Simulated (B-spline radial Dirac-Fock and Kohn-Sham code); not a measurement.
The einsteinium atom. Computed with a radial B-spline solver: Dirac partial waves in the static Dirac–Fock field with Furness–McCarthy exchange, no polarisation or absorption.

Before looking at the plot, say what to expect. Its caption: Integrated elastic and transport cross sections for electrons against energy.

The elastic and first transport cross sections are 28.9 and 12.4 bohr² at 118 eV, 3.17 and 0.118 bohr² at 15.3 keV and 0.864 and 0.00428 bohr² at 149 keV. Their ratio goes from 2.3 through a lowest value of 2.1 at 131 eV and then grows to 200 as the scattering turns forward. The model is rough under about 200 eV.

The result:

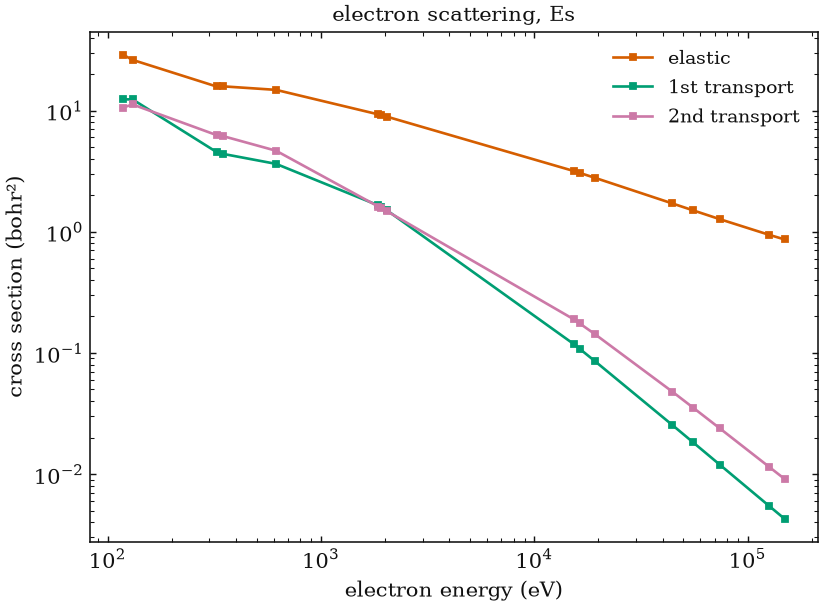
